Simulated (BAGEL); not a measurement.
# HF/3-21G (density fitting with qzvpp-jkfit) run of SiHBr (SMILES [SiH]Br)

Aim: the vertical singlet–triplet gap of SiHBr at HF/3-21G (density fitting with qzvpp-jkfit), from 2 runs. 

The calculation is run with BAGEL 1.2.2.

4 further runs of the same task are left out: 2 that didn't finish, 2 set aside as unsound or not needed.

## 1. The system as given

SiHBr: 3 atoms, total charge 0, spin state singlet. As SMILES, `[SiH]Br`. Geometry: relaxed at PBE0-D4/def2-TZVP.

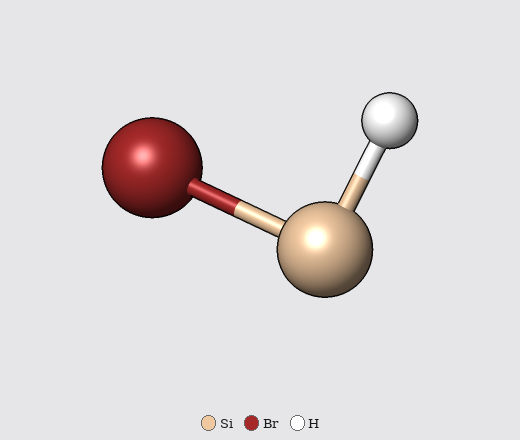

The structure, seen from a chosen angle (silicon light orange, bromine red, hydrogen white).

## 2. A single-point energy at HF/3-21G (density fitting with qzvpp-jkfit)

hf.json reads:

```json
{ "bagel" : [

{
  "title" : "molecule",
  "basis" : "3-21g",
  "df_basis" : "qzvpp-jkfit",
  "angstrom" : "true",
  "geometry" : [
    { "atom" : "Si", "xyz" : [      -0.624700,       0.521900,      -0.296100 ] },
    { "atom" : "Br", "xyz" : [       1.340900,       0.401500,       0.781400 ] },
    { "atom" : "H", "xyz" : [      -0.727100,      -0.988300,      -0.498600 ] }
  ]
},

{ "title" : "hf" },

{ "title" : "print", "file" : "orbitals.molden", "orbitals" : "true" }

]}
```

On the command line:

```
$ BAGEL_NUM_THREADS=1 BAGEL hf.json > hf.out
```

Log:

```text
* using 1 threads per process

  ===============================================================
  ===============================================================

  *** Geometry ***

  { "atom" : "Si", "xyz" : [     -1.180512,      0.986248,     -0.559548 ] },
  { "atom" : "Br", "xyz" : [      2.533934,      0.758725,      1.476632 ] },
  { "atom" : "H", "xyz" : [     -1.374020,     -1.867616,     -0.942217 ] },

  Number of auxiliary basis functions:      412

  Since a DF basis is specified, we compute 2- and 3-index integrals:
    o Being stored without compression. Storage requirement is 0.005 GB

  Number of basis functions:       37
  Number of electrons      :       50

    * METHOD: MOLECULE                             0.18

  *** RHF ***

  === Nuclear Repulsion ===
   126.9735841711

      * DIIS with orbital gradients will be used.

  === RHF iteration (3-21g) ===
      0      -2847.97755922          0.00863140           0.03
      1      -2848.00504734          0.00309489           0.03
      2      -2848.00822437          0.00053179           0.03
      3      -2848.00844483          0.00012376           0.03
      4      -2848.00845735          0.00004217           0.03
      5      -2848.00845867          0.00001069           0.03
      6      -2848.00845875          0.00000254           0.03
      7      -2848.00845876          0.00000039           0.03
      8      -2848.00845876          0.00000009           0.03
      9      -2848.00845876          0.00000002           0.03
     10      -2848.00845876          0.00000001           0.03
    * SCF iteration converged.

    * Permanent dipole moment:
           (    0.663112,     0.172519,     0.384075) a.u.

    * METHOD: HF                                   0.51

    * METHOD: PRINT                                0.01

  ===============================================================
```

Wall time 0.86 s (1 thread of Arm Neoverse N1, shared host); peak memory 0.082 GiB.

## 3. The triplet at the same level

job.json reads:

```json
{ "bagel": [

{
  "title": "molecule",
  "basis": "3-21g",
  "df_basis": "qzvpp-jkfit",
  "angstrom": true,
  "geometry": [
    { "atom": "Si", "xyz": [      -0.624700,       0.521900,      -0.296100 ] },
    { "atom": "Br", "xyz": [       1.340900,       0.401500,       0.781400 ] },
    { "atom": "H", "xyz": [      -0.727100,      -0.988300,      -0.498600 ] }
  ]
},

{
  "title": "uhf",
  "nopen": 2
},

{
  "title": "print",
  "file": "orbitals.molden",
  "orbitals": true
}

]}
```

On the command line:

```
$ BAGEL_NUM_THREADS=1 BAGEL job.json > job.out
```

Log:

```text
* using 1 threads per process

  ===============================================================
  ===============================================================

  *** Geometry ***

  { "atom" : "Si", "xyz" : [     -1.180512,      0.986248,     -0.559548 ] },
  { "atom" : "Br", "xyz" : [      2.533934,      0.758725,      1.476632 ] },
  { "atom" : "H", "xyz" : [     -1.374020,     -1.867616,     -0.942217 ] },

  Number of auxiliary basis functions:      412

  Since a DF basis is specified, we compute 2- and 3-index integrals:
    o Being stored without compression. Storage requirement is 0.005 GB

  Number of basis functions:       37
  Number of electrons      :       50

    * METHOD: MOLECULE                             0.18

  *** Open-shell HF ***

  === Nuclear Repulsion ===
   126.9735841711

      * DIIS with orbital gradients will be used.

  === UHF iteration (3-21g) ===
      0      -2847.93149957          0.01629522           0.06
      1      -2847.96691390          0.00630707           0.06
      2      -2847.97203914          0.00266082           0.06
      3      -2847.97318537          0.00146452           0.06
      4      -2847.97405739          0.00040509           0.06
      5      -2847.97423273          0.00015377           0.06
      6      -2847.97427928          0.00007234           0.06
      7      -2847.97429142          0.00004257           0.06
      8      -2847.97429486          0.00001447           0.06
      9      -2847.97429504          0.00000638           0.06
     10      -2847.97429510          0.00000367           0.06
     11      -2847.97429512          0.00000107           0.06
     12      -2847.97429512          0.00000021           0.06
     13      -2847.97429512          0.00000007           0.06
     14      -2847.97429512          0.00000003           0.06
     15      -2847.97429512          0.00000001           0.06
     16      -2847.97429512          0.00000001           0.06
    * SCF iteration converged.

    * S^2 (UHF) is 2.0058

    * Permanent dipole moment:
           (    0.956221,    -0.251805,     0.505530) a.u.

    * METHOD: UHF                                  1.21

    * METHOD: PRINT                                0.01

  ===============================================================
```

It took 1.6 s on 1 thread of Arm Neoverse N1, shared host; peak memory 0.082 GiB.

## 4. Results

At HF/3-21G (density fitting with qzvpp-jkfit):

| quantity | value |
| --- | --- |
| singlet: total energy | -2848.00846 Eh |
| singlet: dipole moment | 2.00 D |
| singlet: HOMO energy | -9.40 eV |
| singlet: LUMO energy | -0.18 eV |
| singlet: HOMO–LUMO gap | 9.21 eV |
| triplet: total energy | -2847.97430 Eh |
| triplet: dipole moment | 2.82 D |
| triplet: ⟨S²⟩ | 2.006 |
| vertical energy of the triplet above the singlet | 0.930 eV |

At this shape the triplet lies 0.93 eV (21.4 kcal/mol) above the singlet.
